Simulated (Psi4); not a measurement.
CCl$_{2}$NSi: single-point calculation

The run: single-point calculation of CCl$_{2}$NSi, multiplicity 4. Method and program: HF/STO-3G, UHF (Psi4 1.11).

The geometry is that of the parent species in another charge or spin state. The geometry comes from this level: PBE0-D4/def2-TZVP.

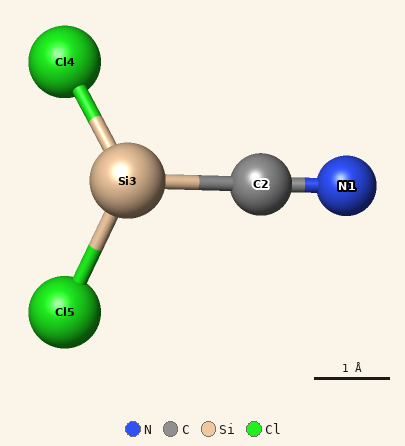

The structure as given in the input (ball-and-stick view, seen on its broad side; atoms are numbered from 1 in the order of the input).

## Input (job.in)
```
memory 2200 MB

molecule {
  0 4
  N      1.201600    -1.321300     1.493500
  C      0.679800    -0.711000     0.665600
  Si    -0.019800     0.182100    -0.779800
  Cl    -1.952900    -0.397300    -0.997900
  Cl     0.141100     2.173800    -0.422800
  symmetry c1
  no_reorient
  no_com
}

set basis STO-3G
set reference uhf
set puream true
set e_convergence 1e-09
set d_convergence 1e-08
set scf_type pk
set maxiter 100

E, wfn = energy("hf", return_wfn=True)
oeprop(wfn, "LOWDIN_CHARGES", "WIBERG_LOWDIN_INDICES", "QUADRUPOLE")
```

Machine: 1 thread of Intel Xeon @ 2.90GHz (Ice Lake), 192 GiB of memory available, shared host.

Command:
```bash
psi4 -i job.in -o job.out -n 1
```

## The program's output
```
Psi4 1.11 release

   => Loading Basis Set <=

    Name: STO-3G
    Role: ORBITAL
    Keyword: BASIS

         ---------------------------------------------------------
                                   SCF
                              UHF Reference
                        1 Threads,   2098 MiB Core
         ---------------------------------------------------------

  ==> Geometry <==

    Molecular point group: c1
    Full point group: C1

    Geometry (in Angstrom), charge = 0, multiplicity = 4:

       Center              X                  Y                   Z               Mass
    ------------   -----------------  -----------------  -----------------  -----------------
         N            1.201600000000    -1.321300000000     1.493500000000    14.003074004430
         C            0.679800000000    -0.711000000000     0.665600000000    12.000000000000
         SI          -0.019800000000     0.182100000000    -0.779800000000    27.976926534650
         CL          -1.952900000000    -0.397300000000    -0.997900000000    34.968852682000
         CL           0.141100000000     2.173800000000    -0.422800000000    34.968852682000

  Running in c1 symmetry.

  Rotational constants: A =      0.08059  B =      0.06518  C =      0.03784 [cm^-1]
  Rotational constants: A =   2415.90706  B =   1953.96436  C =   1134.36058 [MHz]
  Nuclear repulsion =  295.386725315522369

  Charge       = 0
  Multiplicity = 4
  Electrons    = 61
  Nalpha       = 32
  Nbeta        = 29

  ==> Algorithm <==

  SCF Algorithm Type is PK.
  DIIS enabled.
  MOM disabled.
  Fractional occupation disabled.
  Guess Type is SAD.
  Energy threshold   = 1.00e-09
  Density threshold  = 1.00e-08
  Integral threshold = 1.00e-12

  ==> Primary Basis <==

  Basis Set: STO-3G
    Blend: STO-3G
    Number of shells: 21
    Number of basis functions: 37
    Number of Cartesian functions: 37
    Spherical Harmonics?: true
    Max angular momentum: 1

  ==> Integral Setup <==

  Using in-core PK algorithm.
   Calculation information:
      Number of atoms:                   5
      Number of AO shells:              21
      Number of primitives:             63
      Number of atomic orbitals:        37
      Number of basis functions:        37

      Integral cutoff                 1.00e-12
      Number of threads:                 1

  Performing in-core PK
  Using 494912 doubles for integral storage.
  We computed 18783 shell quartets total.
  Whereas there are 26796 unique shell quartets.

  ==> DiskJK: Disk-Based J/K Matrices <==

    J tasked:                  Yes
    K tasked:                  Yes
    wK tasked:                  No
    Memory [MiB]:             1573
    Schwarz Cutoff:          1E-12

  Minimum eigenvalue in the overlap matrix is 1.5589509666E-01.
  Reciprocal condition number of the overlap matrix is 7.9746013103E-02.
    Using symmetric orthogonalization.

  ==> Pre-Iterations <==

  SCF Guess: Superposition of Atomic Densities via on-the-fly atomic UHF (no occupation information).

   -------------------------
    Irrep   Nso     Nmo
   -------------------------
     A         37      37
   -------------------------
    Total      37      37
   -------------------------

  ==> Iterations <==

                        Total Energy        Delta E     RMS |[F,P]|

   @UHF iter SAD: -1283.81686480755366   -1.28382e+03   0.00000e+00
   @UHF iter   1: -1285.51801623492224   -1.70115e+00   1.09327e-02 DIIS/ADIIS
   @UHF iter   2: -1285.63483641367179   -1.16820e-01   8.51925e-03 DIIS/ADIIS
   @UHF iter   3: -1285.69974473062507   -6.49083e-02   1.81864e-03 DIIS/ADIIS
   @UHF iter   4: -1285.71081729891330   -1.10726e-02   8.95041e-04 DIIS/ADIIS
   @UHF iter   5: -1285.71385121335288   -3.03391e-03   4.39799e-04 DIIS/ADIIS
   @UHF iter   6: -1285.71468147596715   -8.30263e-04   2.53230e-04 DIIS/ADIIS
   @UHF iter   7: -1285.71503592933027   -3.54453e-04   2.01595e-04 DIIS/ADIIS
   @UHF iter   8: -1285.71538600854478   -3.50079e-04   1.91335e-04 DIIS/ADIIS
   @UHF iter   9: -1285.71594234447616   -5.56336e-04   1.74134e-04 DIIS/ADIIS
   @UHF iter  10: -1285.71667464431425   -7.32300e-04   1.51758e-04 DIIS/ADIIS
   @UHF iter  11: -1285.71753753924509   -8.62895e-04   8.94180e-05 DIIS
   @UHF iter  12: -1285.71759701920450   -5.94800e-05   7.07959e-05 DIIS
   @UHF iter  13: -1285.71767493651510   -7.79173e-05   5.65458e-05 DIIS
   @UHF iter  14: -1285.71768480255014   -9.86604e-06   1.91015e-05 DIIS
   @UHF iter  15: -1285.71768553741936   -7.34869e-07   1.38615e-05 DIIS
   @UHF iter  16: -1285.71768758317080   -2.04575e-06   6.01759e-06 DIIS
   @UHF iter  17: -1285.71768771849884   -1.35328e-07   1.97933e-06 DIIS
   @UHF iter  18: -1285.71768774098609   -2.24873e-08   5.56668e-07 DIIS
   @UHF iter  19: -1285.71768774234783   -1.36174e-09   2.01780e-07 DIIS
   @UHF iter  20: -1285.71768774257043   -2.22599e-10   1.74342e-07 DIIS
   @UHF iter  21: -1285.71768774276325   -1.92813e-10   1.68207e-07 DIIS
   @UHF iter  22: -1285.71768774254406    2.19188e-10   1.65496e-07 DIIS
   @UHF iter  23: -1285.71768774024122    2.30284e-09   1.33867e-07 DIIS
   @UHF iter  24: -1285.71768773833469    1.90653e-09   1.05380e-07 DIIS
   @UHF iter  25: -1285.71768773762619    7.08496e-10   7.83368e-08 DIIS
   @UHF iter  26: -1285.71768773731196    3.14230e-10   4.78278e-08 DIIS
   @UHF iter  27: -1285.71768773731060    1.36424e-12   4.45460e-08 DIIS
   @UHF iter  28: -1285.71768773734834   -3.77440e-11   3.89989e-08 DIIS
   @UHF iter  29: -1285.71768773742451   -7.61702e-11   2.71528e-08 DIIS
   @UHF iter  30: -1285.71768773747704   -5.25233e-11   6.87237e-09 DIIS
  Energy and wave function converged.

  ==> Post-Iterations <==

   @Spin Contamination Metric:   9.390400982E-02
   @S^2 Expected:                3.750000000E+00
   @S^2 Observed:                3.843904010E+00
   @S   Expected:                1.500000000E+00
   @S   Observed:                1.500000000E+00

    Orbital Energies [Eh]
    ---------------------

    Alpha Occupied:

       1A   -103.672173     2A   -103.672170     3A    -68.128799
       4A    -15.440108     5A    -11.010438     6A    -10.363720
       7A    -10.363584     8A     -7.808833     9A     -7.808715
      10A     -7.802014    11A     -7.801911    12A     -7.801386
      13A     -7.801345    14A     -6.107547    15A     -4.138780
      16A     -4.128404    17A     -4.125474    18A     -1.238933
      19A     -1.063089    20A     -1.021607    21A     -0.787863
      22A     -0.682261    23A     -0.596611    24A     -0.545485
      25A     -0.525894    26A     -0.491573    27A     -0.465150
      28A     -0.419538    29A     -0.416517    30A     -0.402834
      31A     -0.314056    32A     -0.169014

    Alpha Virtual:

      33A      0.248476    34A      0.380365    35A      0.382862
      36A      0.433654    37A      1.192996

    Beta Occupied:

       1A   -103.671160     2A   -103.671157     3A    -68.120078
       4A    -15.389839     5A    -10.996183     6A    -10.362277
       7A    -10.362142     8A     -7.805266     9A     -7.805026
      10A     -7.800795    11A     -7.800730    12A     -7.799906
      13A     -7.799904    14A     -6.091681    15A     -4.120227
      16A     -4.119377    17A     -4.106220    18A     -1.100872
      19A     -1.046027    20A     -1.009766    21A     -0.674891
      22A     -0.516748    23A     -0.471360    24A     -0.438939
      25A     -0.413226    26A     -0.406801    27A     -0.404157
      28A     -0.401336    29A     -0.378054

    Beta Virtual:

      30A      0.087481    31A      0.121698    32A      0.297499
      33A      0.332137    34A      0.434613    35A      0.501680
      36A      0.518049    37A      1.297864

    Final Occupation by Irrep:
              A
    DOCC [    29 ]
    SOCC [     3 ]
    NA   [    32 ]
    NB   [    29 ]

  @UHF Final Energy: -1285.71768773747704

   => Energetics <=

    Nuclear Repulsion Energy =            295.3867253155223693
    One-Electron Energy =               -2370.0088550507630316
    Two-Electron Energy =                 788.9044419977637972
    Total Energy =                      -1285.7176877374770356

  UHF NO Occupations:
  HONO-2 :   30  A 1.0000000
  HONO-1 :   31  A 1.0000000
  HONO-0 :   32  A 1.0000000
  LUNO+0 :   33  A 0.0469761
  LUNO+1 :   34  A 0.0006047
  LUNO+2 :   35  A 0.0003613
  LUNO+3 :   36  A 0.0001120

Computation Completed

Properties will be evaluated at   0.000000,   0.000000,   0.000000 [a0]

Properties computed using the SCF density matrix

 Multipole Moments:

 ------------------------------------------------------------------------------------
     Multipole            Electronic (a.u.)      Nuclear  (a.u.)        Total (a.u.)
 ------------------------------------------------------------------------------------

 L = 1.  Multiply by 2.5417464519 to convert [e a0] to [Debye]
 Dipole X            :         36.0004618          -35.1258513            0.8746105
 Dipole Y            :        -37.0048032           36.3485041           -0.6562991
 Dipole Z            :         38.7169643          -38.9680424           -0.2510781
 Magnitude           :                                                    1.1219235

 ------------------------------------------------------------------------------------

	total time  =          1 seconds =       0.02 minutes

Properties will be evaluated at   0.000000,   0.000000,   0.000000 [a0]
OEProp: No title given, name of density matrix used for the following properties is 'SCF alpha density'

 Multipole Moments:

 ------------------------------------------------------------------------------------
     Multipole            Electronic (a.u.)      Nuclear  (a.u.)        Total (a.u.)
 ------------------------------------------------------------------------------------

 L = 1.  Multiply by 2.5417464519 to convert [e a0] to [Debye]
 Dipole X            :         36.0004618          -35.1258513            0.8746105
 Dipole Y            :        -37.0048032           36.3485041           -0.6562991
 Dipole Z            :         38.7169643          -38.9680424           -0.2510781
 Magnitude           :                                                    1.1219235

 L = 2.  Multiply by 1.3450342976 to convert [e a0^2] to [Debye ang]
 Quadrupole XX       :       -314.9867913          278.7520506          -36.2347406
 Quadrupole XY       :        -17.4892408           15.4989658           -1.9902750
 Quadrupole XZ       :       -171.8960747          170.0132119           -1.8828629
 Quadrupole YY       :       -390.0294438          352.5838042          -37.4456395
 Quadrupole YZ       :         97.8465061          -98.2953130           -0.4488070
 Quadrupole ZZ       :       -197.2572509          166.9571395          -30.3001114
 Traceless XX        :        -14.2289626           12.6543858           -1.5745768
 Traceless YY        :        -89.2716151           86.4861395           -2.7854757
 Traceless ZZ        :        103.5005777          -99.1405253            4.3600524

 ------------------------------------------------------------------------------------
  Lowdin Charges: (a.u.)
   Center  Symbol    Alpha    Beta     Spin     Total
       1     N     4.32230  2.63053  1.69177  0.04718
       2     C     3.27614  2.98339  0.29275 -0.25952
       3    SI     7.03124  6.19284  0.83840  0.77592
       4    CL     8.68517  8.59662  0.08855 -0.28179
       5    CL     8.68516  8.59663  0.08853 -0.28179

  Total alpha = 32.00000, Total beta = 29.00000, Total charge = -0.00000

  Wiberg Bond Indices using Orthogonal Lowdin Orbitals:

  Total Bond Index:
  Irrep: 1 Size: 5 x 5

                 1                   2                   3                   4                   5

    1     0.00000000000000     2.29111835191686     0.04873135361080     0.01241608750248     0.01241481482306
    2     2.29111835191686     0.00000000000000     0.99552451921220     0.04469355634483     0.04468752759788
    3     0.04873135361080     0.99552451921220     0.00000000000000     0.91613440838830     0.91613927007101
    4     0.01241608750248     0.04469355634483     0.91613440838830     0.00000000000000     0.05199286577361
    5     0.01241481482306     0.04468752759788     0.91613927007101     0.05199286577361     0.00000000000000

  Alpha Contribution:
  Irrep: 1 Size: 5 x 5

                 1                   2                   3                   4                   5

    1     0.00000000000000     0.83472656923663     0.02533140545657     0.00504865874669     0.00504779883725
    2     0.83472656923663     0.00000000000000     0.54409518127749     0.02953136592631     0.02952507472368
    3     0.02533140545657     0.54409518127749     0.00000000000000     0.40432209820170     0.40433760196445
    4     0.00504865874669     0.02953136592631     0.40432209820170     0.00000000000000     0.02436229286978
    5     0.00504779883725     0.02952507472368     0.40433760196445     0.02436229286978     0.00000000000000

  Beta Contribution:
  Irrep: 1 Size: 5 x 5

                 1                   2                   3                   4                   5

    1     0.00000000000000     1.45639178268023     0.02339994815423     0.00736742875580     0.00736701598581
    2     1.45639178268023     0.00000000000000     0.45142933793471     0.01516219041852     0.01516245287420
    3     0.02339994815423     0.45142933793471     0.00000000000000     0.51181231018661     0.51180166810655
    4     0.00736742875580     0.01516219041852     0.51181231018661     0.00000000000000     0.02763057290383
    5     0.00736701598581     0.01516245287420     0.51180166810655     0.02763057290383     0.00000000000000

  Atomic Valences:

 #  #
 Irrep: 1
      1:    2.364680607853205
      2:    3.376023955071775
      3:    2.876529551282304
      4:    1.025236918009227
      5:    1.025234478265563

    Psi4 run time: 0:00:01.07
```

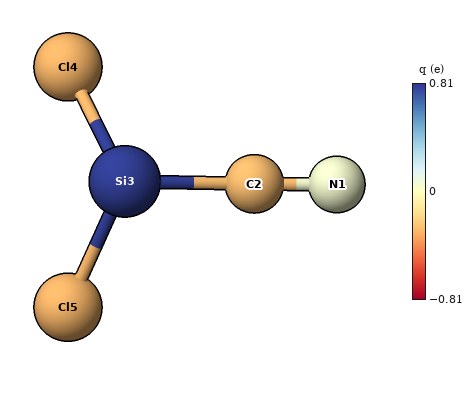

Löwdin charges, as the colour of each atom (ball-and-stick view, seen on its broad side; atoms are numbered from 1 in the order of the input). By element: N +0.05, C −0.26, Si +0.78 and Cl −0.28 e.

## Key numbers

| quantity | value |
| --- | --- |
| outcome | converged |
| total energy | −1285.717688 hartree |
| basis functions | 37 |
| ⟨S²⟩ | 3.844 |
| dipole moment | 2.85 D |
| wall time | 2.5 s |
| peak memory | 0.18 GiB |
